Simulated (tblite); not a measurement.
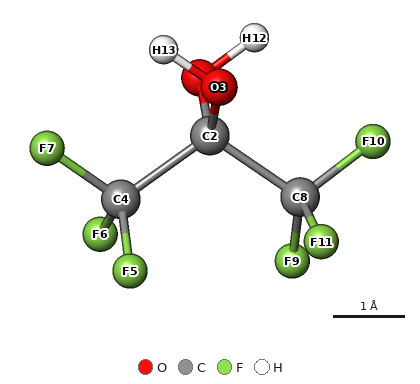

The structure (ball-and-stick view, seen at a tilt; atoms are numbered from 1 in the order of the input). Bond lengths as drawn: C–C 1.55 to 1.56 Å, C–F 1.32 to 1.34 Å, C–O 1.38 Å and H–O 0.97 Å.

C₃H₂F₆O₂: frequency calculation

System: C₃H₂F₆O₂ ((CF3)2C(OH)2).
Method: GFN2-xTB harmonic vibrations, gas phase (tblite 0.8.0).

## Input file
```
{"job": {"kind": "ir", "xc": "GFN2-xTB", "basis": "xTB"}, "charge": 0, "multiplicity": 1}
O      0.025402     0.516915    -1.513580
C     -0.016262     0.316163    -0.148776
O     -0.124783     1.483525     0.579257
C     -1.238589    -0.611879     0.102146
F     -1.241126    -1.103439     1.339942
F     -1.294593    -1.629304    -0.743683
F     -2.362176     0.102279    -0.039434
C      1.287160    -0.369117     0.350530
F      1.380259    -1.626338    -0.078805
F      2.341451     0.293720    -0.140924
F      1.391599    -0.377092     1.670705
H      0.794162     1.052111    -1.764757
H     -0.946894     1.952941     0.369652
```

The first line tells a small driver script what to run in tblite; the rest is the geometry in Å.

Machine: 1 CPU thread, shared host.

Launched with:
```bash
OMP_NUM_THREADS=1 python <driver script> task.json out
```

## Log
```
mode    cm-1     km/mol
  1      37.6      0.01
  2      59.3      0.91
  3     120.7      2.13
  4     182.3      1.15
  5     199.9      0.38
  6     240.1      6.66
  7     306.5      6.98
  8     308.1     83.38
  9     324.8      8.50
 10     334.3     76.05
 11     345.6     28.31
 12     418.3     25.83
 13     421.8     96.07
 14     474.0     23.16
 15     493.4     95.08
 16     504.0      3.09
 17     575.3      7.76
 18     615.8     58.04
 19     639.9     68.48
 20     730.9      0.24
 21     890.0     86.69
 22    1069.2    161.60
 23    1077.2    219.69
 24    1108.3    302.96
 25    1122.8     85.89
 26    1123.7    154.01
 27    1140.0     94.02
 28    1160.2    777.13
 29    1181.3     54.11
 30    1254.1     19.28
 31    1305.2    162.50
 32    3452.5     73.22
 33    3455.6     46.90
```

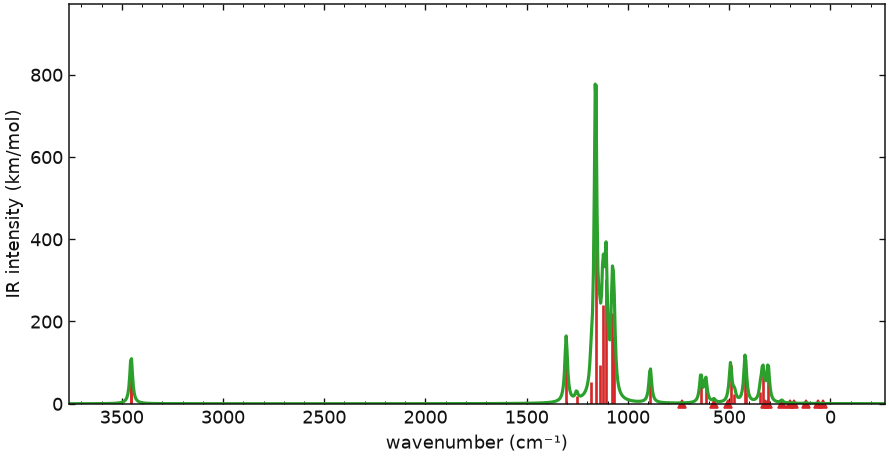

Harmonic infrared spectrum, unscaled: sticks (degenerate modes added up, dark ones marked on the axis) with a Lorentzian envelope of 16 cm⁻¹ full width, scaled to the tallest stick. 33 modes from 38 to 3456 cm⁻¹, none imaginary. The strongest line is at 1160 cm⁻¹ (777 km/mol).

## Key numbers

- outcome: converged
- total energy: −1196.5865 eV
- zero-point energy: 38.1310 kcal/mol
- peak memory: 0.18 GiB
